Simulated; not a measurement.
# Two runs on C$_{3}$H$_{3}$F$_{3}$

System: C$_{3}$H$_{3}$F$_{3}$, SMILES FC=CC(F)F.
Method of run 1: RKS wB97X-V/def2-TZVPP.

The geometry comes from this level: PBE0-D4/def2-TZVP. Text and figures count atoms from 1; the logs count them from 0 in places.

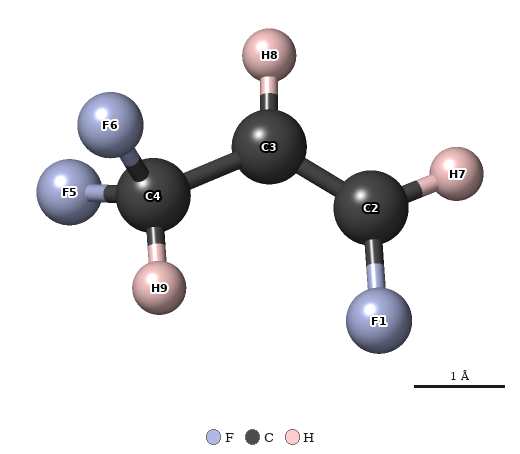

Figure 1. The input geometry (ball-and-stick view, seen at a tilt; atoms are numbered from 1 in the order of the input). Bond lengths as drawn: C–C 1.32 to 1.48 Å, C–F 1.33 to 1.36 Å and C–H 1.08 to 1.09 Å.

### The input, run 1
```yaml
crystal:
  periodic: [false, false, false]
  atoms:
    - {symbol: F, position_ang: [-1.342730, -0.894155, 1.309794]}
    - {symbol: C, position_ang: [-0.079439, -0.469590, 1.318138]}
    - {symbol: C, position_ang: [0.491681, 0.087762, 0.267146]}
    - {symbol: C, position_ang: [-0.193148, 0.305568, -1.030907]}
    - {symbol: F, position_ang: [0.480472, -0.335779, -2.024021]}
    - {symbol: F, position_ang: [-0.181088, 1.629360, -1.345151]}
    - {symbol: H, position_ang: [0.404808, -0.636436, 2.273054]}
    - {symbol: H, position_ang: [1.522694, 0.409954, 0.344240]}
    - {symbol: H, position_ang: [-1.229250, -0.038982, -1.043293]}
basis:
  gaussian: {orbitals: def2-TZVPP}
hamiltonian: {xc: {name: wB97X-V}}
output: {orbitals: {seedname: orbitals}}
```

Command:
```bash
dft run in.yaml --threads 4 --pin off --events-out ev --progress --plain --max-ram 10444MiB
```

Hardware: 4 threads of AMD EPYC, 23 GiB of memory available, shared host.

### Output (run 1)
```
Functional definition: wB97X-V
  parameter omega = 0.3/bohr
  parameter cx = 0.167
  parameter cx1 = 0.603
  parameter cx2 = 1.194
  parameter css0 = 0.556
  parameter css1 = -0.257
  parameter cos0 = 1.219
  parameter cos1 = -1.850
  parameter b = 6.0
  parameter c = 0.01
  exchange = spin_sum(e_x_unif_sr(omega)*poly(b97_u_x, 1 - cx, cx1, cx2)) + cx*exact_x_sr(omega) + exact_x_lr(omega)
  correlation = spin_sum(e_c_pw_same_spin*poly(b97_u_same, css0, css1))
      + integral(e_c_pw_opposite_spin*poly(b97_u_opposite, cos0, cos1)) + vv10(b, c)
1185 factors; their error is unknown
261 factors; integrals over basis functions are off by at most 7.8e-6 eV
mean field evaluation 1: about -11307.8439 eV, gradient 4.2e1 eV
mean field evaluation 2: about -11309.0492 eV, gradient 3.6e1 eV
mean field evaluation 4: about -11310.8433 eV, gradient 1.7e0 eV
mean field evaluation 8: about -11310.8586 eV, gradient 6.0e-2 eV
mean field evaluation 16: about -11310.8662 eV, gradient 8.3e-5 eV
mean field -11310.86620141 eV, -415.6666661215 hartree, gradient 2.4e-5 eV, S^2 0.000000; 0 other end points of the search recorded, 0 dependent functions left out
reference -11310.86619990 eV, -415.6666660660 hartree; 24, 24 occupied and 204, 204 virtual orbitals, 1185 factors
Total energy: -11310.86619990 eV, -415.6666660660 hartree
```

For run 2 the input was changed thus:
```diff
-hamiltonian: {xc: {name: wB97X-V}}
+hamiltonian: {xc: pbe0, dispersion: d4}
```

What does this change do to the results?

The total energies belong to different models, so their difference says nothing on which is more stable or more accurate. The HOMO goes from −10.73 to −8.36 eV. The LUMO goes from 1.83 to −0.50 eV.

### Output (run 2)
```
Functional definition: PBE0
  parameter a = 0.25
  parameter kappa = 0.804
  parameter beta = 0.06672455060314922
  exchange = (1 - a)*pbe_x(kappa = kappa, mu = beta*pi^2/3) + a*exact_x
  correlation = pbe_c(beta = beta)
1185 factors; their error is unknown
mean field evaluation 1: about -11298.8216 eV, gradient 4.7e1 eV
mean field evaluation 2: about -11298.2187 eV, gradient 4.8e1 eV
mean field evaluation 4: about -11302.9279 eV, gradient 2.9e0 eV
mean field evaluation 8: about -11302.9696 eV, gradient 5.5e-1 eV
mean field evaluation 16: about -11302.9700 eV, gradient 3.3e-5 eV
mean field -11302.97000449 eV, -415.3764862369 hartree, gradient 3.3e-5 eV, S^2 0.000000; 0 other end points of the search recorded, 0 dependent functions left out
reference -11302.97002705 eV, -415.3764870658 hartree; 24, 24 occupied and 204, 204 virtual orbitals, 1185 factors
Total energy: -11303.09014746 eV, -415.3809014095 hartree
```

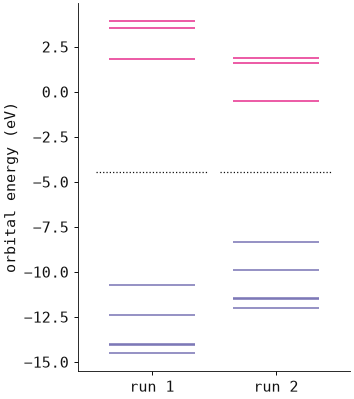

Figure 2. The five highest filled and three lowest empty orbital energies of the two runs; the dotted lines part filled from empty levels. The HOMO–LUMO gap is 12.56 eV in run 1 and 7.86 eV in run 2.

### The two runs side by side

| quantity | run 1 | run 2 |
| --- | --- | --- |
| outcome | converged | converged |
| total energy (hartree) | −415.666666 | −415.380901 |
| HOMO (eV) | −10.73 | −8.36 |
| LUMO (eV) | 1.83 | −0.50 |
| basis functions | 228 | 228 |
| wall time (shared host) | 4.2 s | 1.7 s |
